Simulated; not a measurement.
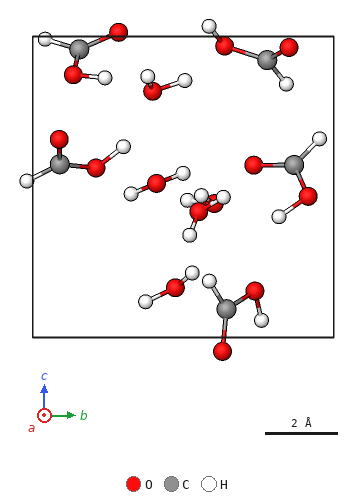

Starting frame of a dynamics run of a periodic cell with 5 HCOOH + 5 H2O at 0.88 g/cm³. It starts from the last geometry of an earlier run, with fresh velocities. Style: ball-and-stick. Shown: the simulation cell, along the a axis.

Level of theory: DFT PBEsol, scalar-relativistic, plane waves, PAW.

The input:
```yaml
crystal:
  lattice:
    - [8.45536, 0.0, 0.0]
    - [0.0, 8.45536, 0.0]
    - [0.0, 0.0, 8.45536]
  atoms:
    - { symbol: O, position: [0.00144008, 0.73460599, 0.15042447] }
    - { symbol: C, position: [0.11525008, 0.64034533, 0.08996182] }
    - { symbol: O, position: [0.14697211, 0.62692705, -0.05018253] }
    - { symbol: H, position: [-0.07465248, 0.75658957, 0.05305775] }
    - { symbol: H, position: [0.1907367, 0.583169, 0.1831783] }
    - { symbol: O, position: [0.9942125, 0.91154872, 0.4649477] }
    - { symbol: C, position: [0.889856, 0.86501753, 0.56913804] }
    - { symbol: O, position: [0.82945039, 0.73094589, 0.56856988] }
    - { symbol: H, position: [1.01645754, 0.81455636, 0.39706567] }
    - { symbol: H, position: [0.85571806, 0.94944754, 0.65596546] }
    - { symbol: O, position: [0.14949293, 0.13156041, 0.86886005] }
    - { symbol: C, position: [0.0223961, 0.15107627, 0.95320635] }
    - { symbol: O, position: [-0.00381825, 0.28191197, 1.00989883] }
    - { symbol: H, position: [0.2034022, 0.23641409, 0.85857707] }
    - { symbol: H, position: [-0.0358926, 0.03800956, 0.98710109] }
    - { symbol: O, position: [0.26611012, 0.2066468, 0.55922825] }
    - { symbol: C, position: [0.36681927, 0.08636136, 0.57147815] }
    - { symbol: O, position: [0.48659763, 0.08457977, 0.65421497] }
    - { symbol: H, position: [0.29814231, 0.29784062, 0.62984523] }
    - { symbol: H, position: [0.32010345, -0.02296728, 0.51568224] }
    - { symbol: O, position: [0.63333952, 0.63421041, 0.96421424] }
    - { symbol: C, position: [0.67156375, 0.77562742, 0.91770172] }
    - { symbol: O, position: [0.7922174, 0.84807302, 0.95946244] }
    - { symbol: H, position: [0.71979306, 0.58238986, 1.02989969] }
    - { symbol: H, position: [0.59789818, 0.8391906, 0.83790558] }
    - { symbol: O, position: [0.80129525, 0.47034245, 0.16118769] }
    - { symbol: H, position: [0.88707929, 0.526485, 0.21027511] }
    - { symbol: H, position: [0.84867593, 0.37150382, 0.11462256] }
    - { symbol: O, position: [0.55629944, 0.54821014, 0.41404495] }
    - { symbol: H, position: [0.61729138, 0.62968677, 0.46180262] }
    - { symbol: H, position: [0.63668756, 0.51801418, 0.33584858] }
    - { symbol: O, position: [0.30709544, 0.39492409, 0.81397489] }
    - { symbol: H, position: [0.41095857, 0.37875467, 0.86284348] }
    - { symbol: H, position: [0.2820896, 0.50199582, 0.84959667] }
    - { symbol: O, position: [0.22101026, 0.59964622, 0.44094585] }
    - { symbol: H, position: [0.33395629, 0.55682341, 0.46738435] }
    - { symbol: H, position: [0.15055096, 0.51060156, 0.45180283] }
    - { symbol: O, position: [0.96018495, 0.40790809, 0.50783894] }
    - { symbol: H, position: [0.89001939, 0.49589454, 0.54137621] }
    - { symbol: H, position: [0.88013296, 0.32340168, 0.47304266] }
basis:
  ecutwfc: 420.0
kpoints:
  mp_grid: { grid: [1, 1, 1] }
hamiltonian:
  xc: pbesol
scf:
  occupations: { method: fermi_dirac, width: 0.05 }
  lower_state_search: "off"
md:
  timestep: 0.5
  n_steps: 400
  ensemble: nvt_langevin
  temperature: 300.0
  initial_velocities: maxwell_boltzmann
  seed: 915356
  friction: 0.02
```

Command:
```bash
dft run input.yaml --threads 1 --pin off --max-ram 3072MiB --backend cpu --events-out ev --progress --plain --runs-dir out
```

Question: Predict how the run goes.

Answer: Over the second half the temperature averages 280 K (spread ±30 K). The potential energy still changes at the end, so equilibrium isn't shown. The potential energy in the second half lies on average 3.9 meV per atom below the first frame. In the second half of the run the atoms are, in the root-mean-square, this far from where they began (common drift taken out): H 0.53 Å, C 0.41 Å, O 0.40 Å. The heavy atoms stay within a fraction of a molecule's size of their starting places; so short a run doesn't tell a liquid from a solid.

Along the run (each row but the first and the last is the mean over the interval that it begins):

```tsv
time (fs)	potential energy (meV/atom)	T (K)
0.0	0.0	292
25.0	-7.0	267
50.0	-4.5	255
75.0	-5.4	279
100.0	-8.5	280
125.0	-6.6	258
150.0	-1.6	294
175.0	0.9	289
200.0	6.7	274
```

The paths of the atoms:

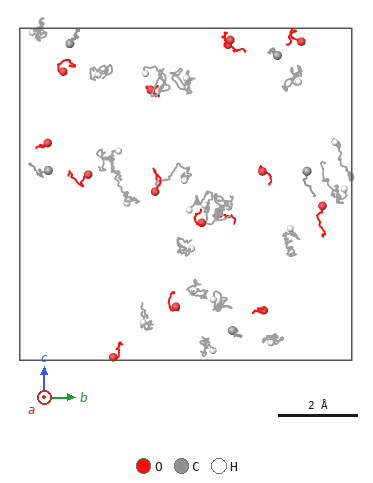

Limits of the set-up: the periodic images lie only 8.5 Å apart, so the values are limited by the cell's size.

Time and hardware: a run of the PBEsol dynamics calculation behind this (40 atoms in its input) needed 12 min of wall time on one thread of AMD EPYC 9R45 (Zen 5). The host was shared with other jobs. The program was a development build.
